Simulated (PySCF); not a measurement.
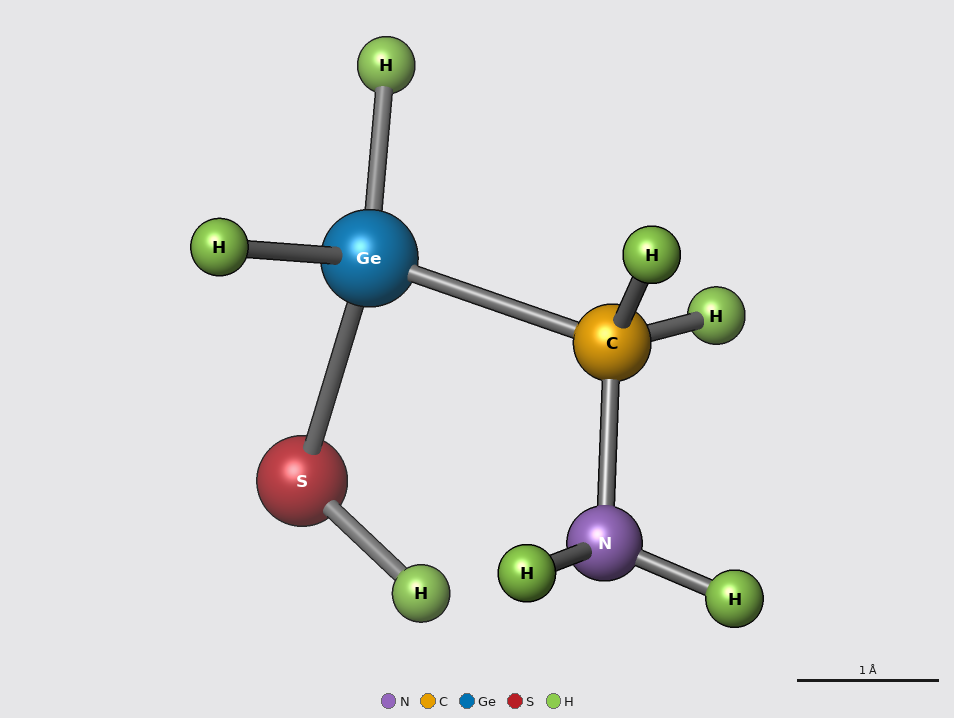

The picture shows a molecular structure as a ball-and-stick model. Every bond is drawn as one stick, whatever its order.

The computed structure is the end point of a PBE0-D3(BJ)/def2-SVP optimisation. No frequency run is at hand to confirm it as a minimum.

Description:

Formula CH₇GeNS. Its SMILES string is `N[CH2][GeH2][SH]`. Among its groups: primary amine. The point group is C1. Coordination: 1 N trigonal pyramidal; 1 C tetrahedral; 1 Ge tetrahedral; 1 S bent.

Run time: the PBE0-D3(BJ)/def2-SVP geometry optimisation behind this (11 atoms in its input) needed 30 s of wall time on one thread (processor not recorded).
